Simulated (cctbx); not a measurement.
# Bonding in the diffraction of Sc₂C

Sc₂C (space group P3̄m1, No. 164), with a = 3.327 Å and c = 5.663 Å. Static structure factors of the conventional cell, from a PBE density from GPAW (a 550 eV cutoff and 8 × 8 × 4 k-points), are set against those of free spherical atoms at the same places. The cell and the atoms were relaxed with PBE first. The right panel gives the relative changes of the structure factors for X-rays and for electrons, without the weakest reflections.

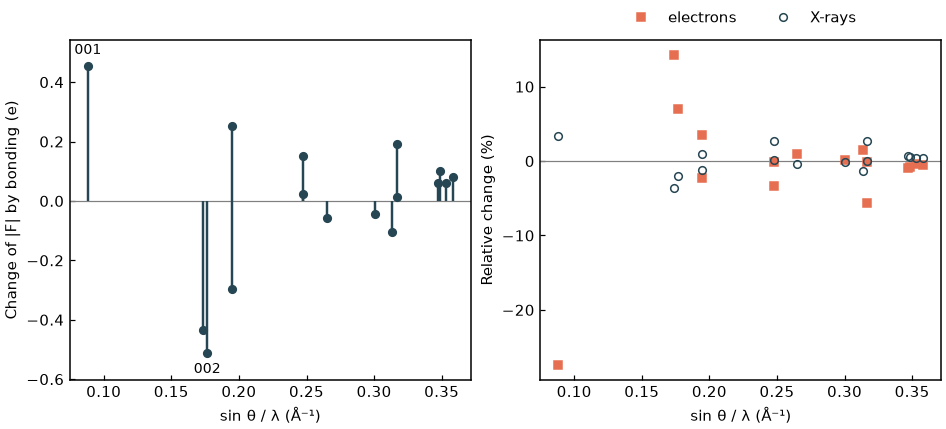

Among the reflections shown the largest change is on 002: |F| goes from 24.84 to 24.32 e, a change of −2.1 %. Past 0.25 Å⁻¹ no reflection shown changes by more than 0.20 e. The outer electrons, which bonding moves, are spread out in space, so they scatter to low angles; the compact cores rule the rest. Electrons feel the nuclei and the electrons together, and at low angles the two nearly cancel, so the same change of density weighs more: for electrons the structure factor of 001 changes by −27.3 %, for X-rays by 3.4 %.

```
reflection  d (Å)  free atoms (e)  crystal (e)  change (e)
       001  5.663           13.29        13.74       0.453
       100  2.881           11.95        11.52      −0.435
       002  2.832           24.84        24.32      −0.513
       101  2.568           25.43        25.14      −0.295
    1 0 −1  2.568           26.20        26.45       0.251
       102  2.019            5.58         5.73       0.150
    1 0 −2  2.019           25.44        25.46       0.022
       003  1.888           13.18        13.12      −0.058
```

The structure is taken as given: this run doesn't tell whether it is the form that the compound takes at room conditions.

Unless a measurement is named, the values are calculated.

Wall times in the study that this comes from, which may hold more runs than are used here (Sc2C), on shared hosts:

| program | run | level | atoms | k-mesh | cutoff | hardware | wall time |
| --- | --- | --- | --- | --- | --- | --- | --- |
| GPAW | SCF and density | PBE | 3 | 8×8×4 | 550 eV | 4 MPI ranks of Arm Neoverse V1 | 11 s |
| cctbx | structure factors | – | – | – | – | 1 thread of Arm Neoverse V1 | 0.29 s |

Each time is that of one step. Some steps read the files of earlier runs, which need not all be listed here.
